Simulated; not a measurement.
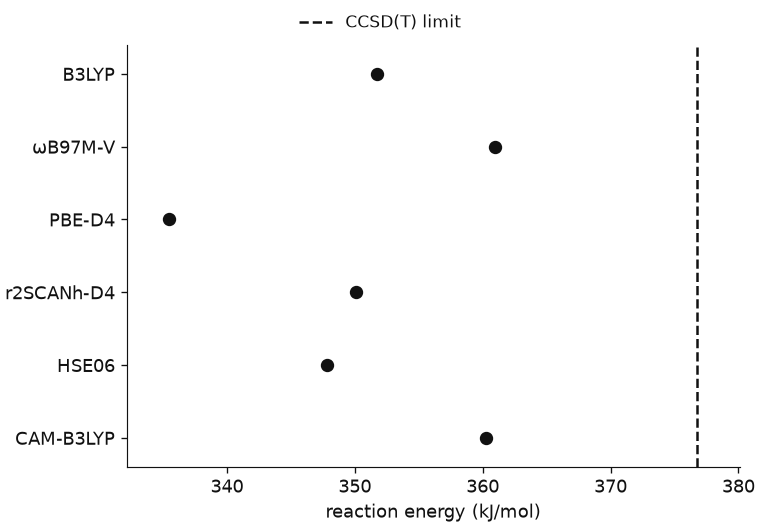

Electronic reaction energy of CH₆GeO₂ (C[O][GeH2][OH]) → CH₅GeO₂ (C[O][GeH][OH]) [doublet] + H ([H]) [doublet] (SMILES in brackets) at several levels (functionals in def2-TZVPP unless a basis is named), isolated molecules at PBE0-D4 triple-zeta geometries, minima by their frequencies, no zero-point or thermal terms. The line is frozen-core CCSD(T) at the basis limit (MP2 extrapolated from triple and quadruple zeta, plus CCSD(T) less MP2 in a smaller set). No dispersion term is added to B3LYP, HSE06 and CAM-B3LYP. The limit lies 6.8 kJ/mol from CCSD(T)/def2-TZVPP, so the line itself is uncertain by a part of that.

**Which level comes closest to the line (CCSD(T) limit), and which misses most?**

Closest ωB97M-V (361.0 kJ/mol), against 376.8 kJ/mol; farthest PBE-D4 (335.5 kJ/mol).

**Give the values.**

```
        level  kJ/mol  less CCSD(T) limit
        B3LYP   351.8               −25.0
      ωB97M-V   361.0               −15.8
       PBE-D4   335.5               −41.3
   r2SCANh-D4   350.1               −26.7
        HSE06   347.8               −29.0
    CAM-B3LYP   360.3               −16.5
CCSD(T) limit   376.8                 0.0
```

Caveats: no scalar relativity up to krypton; outer-core shells are correlated without core-valence functions, which makes the correlated values less sure; one conformer of each flexible molecule.
